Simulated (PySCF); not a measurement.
**Run report: C6H6NO2 (charge −1), excited-state calculation**

System: C6H6NO2, charge −1.
Method: TDDFT PBE0/pcSseg-1, vertical, gas phase, core orbitals frozen in the response (PySCF 2.14.0).

The geometry comes from this level: GFN2-xTB. It belongs to a series of runs on one base structure; here: PBE0/pcSseg-1; 25 states.

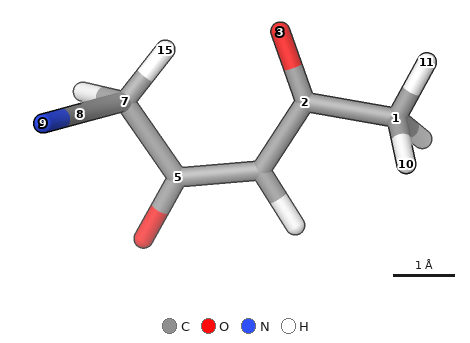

The input geometry (stick view, seen at a tilt; atoms are numbered from 1 in the order of the input).

Key numbers

| quantity | value |
| --- | --- |
| outcome | converged |
| total energy | −436.949931 hartree |
| HOMO | −1.62 eV |
| LUMO | 3.82 eV |
| mean polarisability | 80.62 a.u. |
| lowest excitation | 4.44 eV |
| hardware | 1 CPU thread, shared host |
| wall time | 55 s |
| peak memory | 0.83 GiB |

Settings chosen away from the usual ones: PBE0/pcSseg-1; 25 states. The basis has no diffuse functions, and an anion's excited states can lie above the energy that detaches an electron; such roots aren't bound states.

The input
```
{"job": {"kind": "uv", "xc": "PBE0", "basis": "pcSseg-1", "nstates": 25, "ntriplets": 0, "tda": false}, "charge": -1, "multiplicity": 1}
C     -2.483023     0.038448     0.715396
C     -1.036864    -0.336236     0.353737
O     -0.591238    -1.416694     0.785308
C     -0.393681     0.605756    -0.460353
C      0.905616     0.579571    -0.982733
O      1.363609     1.392286    -1.796121
C      1.826559    -0.581650    -0.500064
C      2.787316    -0.091424     0.427750
N      3.563949     0.306724     1.175783
H     -2.500755     0.992322     1.240304
H     -2.912279    -0.731439     1.354161
H     -3.085245     0.130735    -0.187420
H     -0.990579     1.454934    -0.773996
H      2.344067    -1.004418    -1.365916
H      1.198136    -1.330925    -0.007749
```

The first line tells a small driver script what to run in PySCF; the rest is the geometry in Å.

Run as:
```bash
OMP_NUM_THREADS=1 python <driver script> task.json out
```

The program's output
```
coarse grid: 13472 points
cycle   1  E = -436.6094968098  dE =  1.413e+00  |g| = 1.153e+00  |ddm| = 3.679e+00
cycle   2  E = -435.8020647865  dE =  8.074e-01  |g| = 2.337e+00  |ddm| = 4.353e+00
cycle   3  E = -436.8555146335  dE = -1.053e+00  |g| = 2.861e-01  |ddm| = 3.372e+00
cycle   4  E = -436.8746875757  dE = -1.917e-02  |g| = 8.587e-02  |ddm| = 3.446e-01
cycle   5  E = -436.8760151653  dE = -1.328e-03  |g| = 4.353e-02  |ddm| = 9.243e-02
cycle   6  E = -436.8763693863  dE = -3.542e-04  |g| = 1.254e-02  |ddm| = 4.235e-02
cycle   7  E = -436.8764009271  dE = -3.154e-05  |g| = 3.348e-03  |ddm| = 1.166e-02
cycle   8  E = -436.8764033910  dE = -2.464e-06  |g| = 7.278e-04  |ddm| = 4.150e-03
final grid: 132888 points
cycle   9  E = -436.9498900396  dE = -8.003e-06  |g| = 1.453e-02  |ddm| = 2.955e-02
cycle  10  E = -436.9497734545  dE =  1.166e-04  |g| = 2.872e-02  |ddm| = 3.790e-02
cycle  11  E = -436.9499296727  dE = -1.562e-04  |g| = 1.988e-03  |ddm| = 2.787e-02
cycle  12  E = -436.9499305079  dE = -8.352e-07  |g| = 4.032e-04  |ddm| = 1.890e-03
cycle  13  E = -436.9499305266  dE = -1.871e-08  |g| = 2.697e-04  |ddm| = 4.447e-04
cycle  14  E = -436.9499305417  dE = -1.508e-08  |g| = 5.909e-05  |ddm| = 2.084e-04
cycle  15  E = -436.9499305425  dE = -7.785e-10  |g| = 1.079e-05  |ddm| = 5.543e-05
```

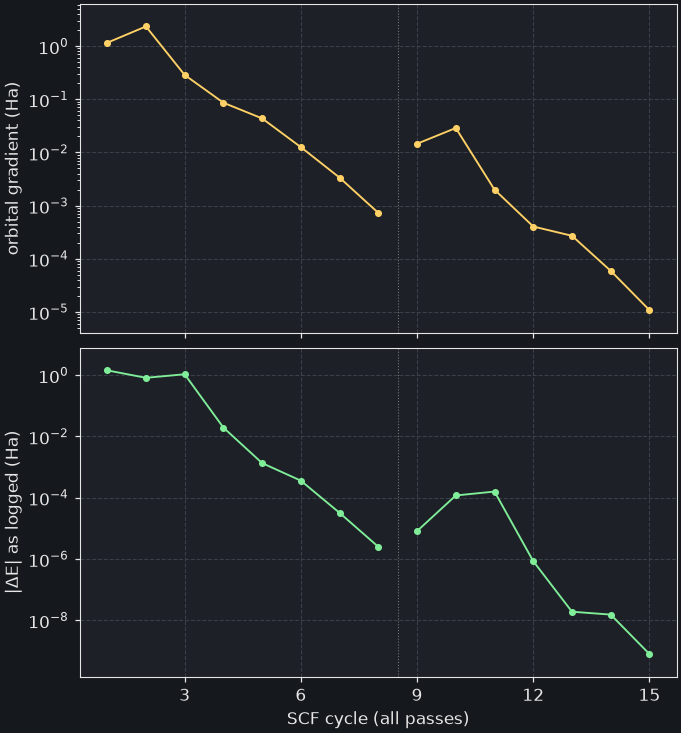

Convergence of the self-consistent field: orbital gradient and size of the energy change against the SCF cycle. The dotted line marks the change from a coarse to the final integration grid. The first 8 cycles use a coarse grid, the final grid takes over at cycle 9, and the field converges after 15 cycles in all.

```
converged SCF energy = -436.9499305425

Static polarisability (au): isotropic 80.615, principal 57.340 77.531 106.974

Singlet excitations
state   eV       nm        f      main configurations
  1   4.4445    279.0   0.00356   H-1->L 0.94
  2   4.7304    262.1   0.00030   H-2->L 0.95
  3   4.9582    250.1   0.27628   H->L 0.90
  4   5.7236    216.6   0.00425   H->L+2 0.80, H->L+1 0.18
  5   5.7763    214.6   0.05010   H->L+1 0.68, H->L+2 0.17, H->L+3 0.10
  6   5.8984    210.2   0.00519   H->L+3 0.89, H->L+1 0.08
  7   6.3765    194.4   0.01660   H-1->L+1 0.77, H-2->L+1 0.10
  8   6.5488    189.3   0.02775   H-1->L+3 0.50, H-2->L+1 0.24, H-1->L+1 0.14
  9   6.6122    187.5   0.03908   H-1->L+2 0.76, H-2->L+2 0.15
 10   6.6521    186.4   0.01657   H-2->L+1 0.56, H-1->L+3 0.26
 11   6.7575    183.5   0.00780   H->L+4 0.90
 12   6.9214    179.1   0.02190   H->L+5 0.89
 13   6.9805    177.6   0.03907   H-2->L+3 0.53, H-2->L+2 0.24, H-1->L+2 0.12
 14   7.0141    176.8   0.07264   H-2->L+2 0.50, H-2->L+3 0.27, H-1->L+3 0.09
 15   7.1451    173.5   0.01233   H->L+6 0.85, H->L+7 0.10
 16   7.4555    166.3   0.00953   H-1->L+4 0.49, H-1->L+5 0.42
 17   7.5745    163.7   0.00152   H->L+7 0.86, H->L+6 0.11
 18   7.6023    163.1   0.05017   H-1->L+5 0.41, H-1->L+4 0.37
 19   7.7249    160.5   0.00603   H-2->L+4 0.54, H-2->L+5 0.15, H-3->L 0.10
 20   7.7729    159.5   0.00812   H-3->L 0.59, H-2->L+5 0.12
 21   7.8676    157.6   0.00248   H-1->L+6 0.34, H-2->L+5 0.33, H-2->L+6 0.11
 22   7.9375    156.2   0.04417   H-1->L+6 0.29, H-2->L+5 0.20, H-4->L 0.19
 23   7.9790    155.4   0.03538   H-4->L 0.33, H-5->L 0.16, H-2->L+4 0.14
 24   8.3275    148.9   0.00385   H-2->L+6 0.39, H-1->L+7 0.24, H-1->L+6 0.15
 25   8.3499    148.5   0.00489   H-3->L+3 0.30, H-4->L+3 0.10, H-3->L 0.09
```

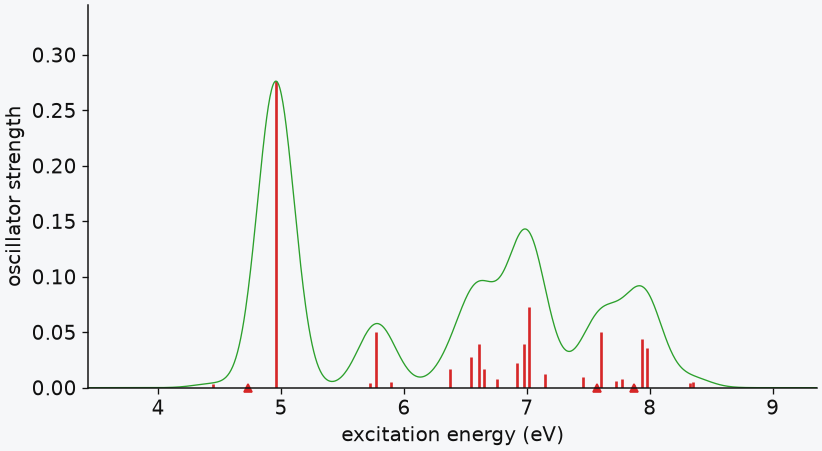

Computed excitations as sticks (degenerate states added up, dark ones marked on the axis), with a Gaussian envelope of 0.35 eV full width at half maximum, scaled to the tallest. Of the 25 states the lowest lies at 4.44 eV (f = 0.004); the strongest line is at 4.96 eV, or 250 nm (f = 0.276).

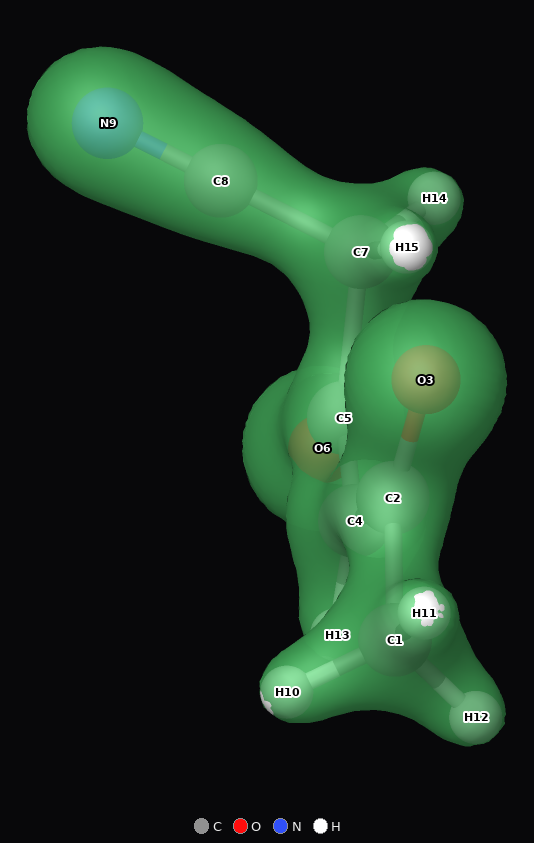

Isosurface of the total electron density at 1 e/Å³ (green), seen at an oblique angle. At this value the surface is in one piece. On the grid the lowest density along these lines, outside the cores, is 3.3 e/Å³ (C–N, 1.15 Å), 2.7 e/Å³ (C–O, 1.24 Å), 2 e/Å³ (C–C, 1.40 Å) and 1.9 e/Å³ (C–H, 1.08 Å).

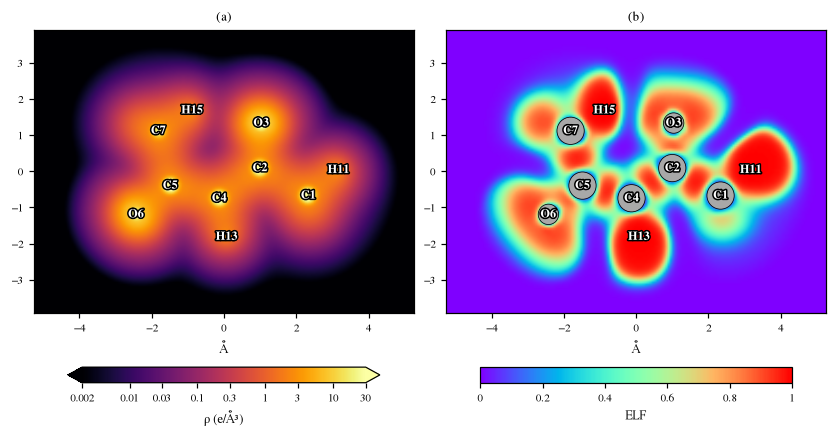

(a) total electron density; (b) electron localisation function on the plane of atoms C2, C4 and C5. Grey discs, where drawn, cover atomic cores. Atoms in the plane: C, O and H. C–O (1.24 Å): ρ is about 3.1 e/Å³ halfway; the ELF peaks at about 0.85 between the atoms; a double or triple bond. C–C (1.40 Å): ρ at the midpoint is about 2 e/Å³; the ELF peaks at about 0.95 between the atoms, which marks localised, shared-pair bonding. C–H (1.08 Å): ρ is about 1.9 e/Å³ halfway; the ELF climbs to about 1 towards the hydrogen, as it does in any bond to H (a covalent bond by its length).

Hardware: one thread of Arm Neoverse V1. The machine was shared with other jobs.
